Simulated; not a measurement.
A small benchmark: dipole moment

8 molecules of light elements (H to F); the dipole moment in D, computed less measured. Shapes, held fixed at every level: PBE0-D4/def2-TZVP. No vibrational averaging. Dipoles are compared by magnitude; molecules under 1 D, whose direction can flip, are left out. Programs: an electronic-structure code. Measured values: NIST CCCBDB.

Levels: A = PBE-D4/def2-TZVPP; B = r2SCAN-D4/def2-TZVPP; C = B3LYP-D4/def2-TZVPP.

| molecule | measured | A | B | C |
| --- | --- | --- | --- | --- |
| HCN (SMILES C#N) | 2.98 | -0.06 | +0.04 | +0.05 |
| NH3 (ammonia) | 1.47 | +0.10 | +0.12 | +0.13 |
| CH3F (fluoromethane) | 1.85 | -0.18 | -0.12 | -0.05 |
| CHF3 (trifluoromethane) | 1.65 | -0.22 | -0.15 | -0.08 |
| C2H3N (acetonitrile) | 3.92 | +0.02 | +0.13 | +0.08 |
| CH4O (SMILES CO) | 1.70 | -0.14 | -0.10 | -0.06 |
| C2H4F2 (1,1-difluoroethane) | 2.27 | -0.22 | -0.13 | -0.07 |
| C2H7N (dimethylamine) | 1.03 | -0.16 | -0.13 | -0.10 |

(1) Which level does best on this set, which worst, and which err to one side?

Answers

(1) 
| level | kind | mean error | mean absolute error | worst case |
| --- | --- | --- | --- | --- |
| PBE-D4/def2-TZVPP | GGA | -0.107 | 0.138 | CHF3 |
| r2SCAN-D4/def2-TZVPP | meta-GGA | -0.043 | 0.115 | CHF3 |
| B3LYP-D4/def2-TZVPP | global hybrid | -0.013 | 0.078 | NH3 |

On this set B3LYP-D4/def2-TZVPP has the smallest mean absolute error and PBE-D4/def2-TZVPP the largest. PBE-D4/def2-TZVPP is too low in 6 of 8. The largest two are near a tie. The set is small.

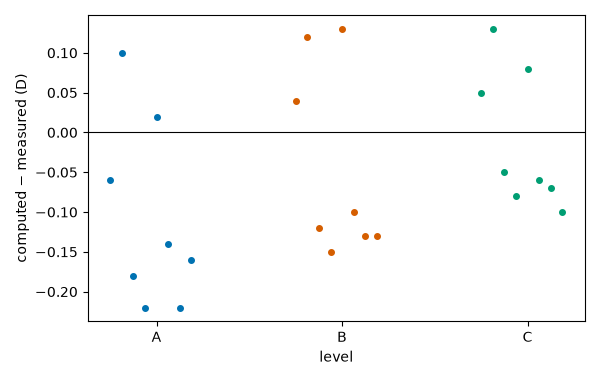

Errors of each level, one point a molecule.

Wall time of the runs with 3 to 10 atoms in the input: B3LYP-D4/def2-TZVPP single point (8 runs), 0.35 to 2.9 s each; PBE-D4/def2-TZVPP single point (8 runs), 0.35 to 2.3 s each; r2SCAN-D4/def2-TZVPP single point (8 runs), 0.6 to 4.1 s each; PBE0-D4/def2-TZVP vibrational analysis (8 runs), 3.6 to 87 s each. They ran on 2 to 4 threads of various AMD EPYC, Arm Neoverse and Intel Xeon processors (where recorded). Each time covers all that its run computed. Some hosts were shared, so the times are rough. The program was a development build.
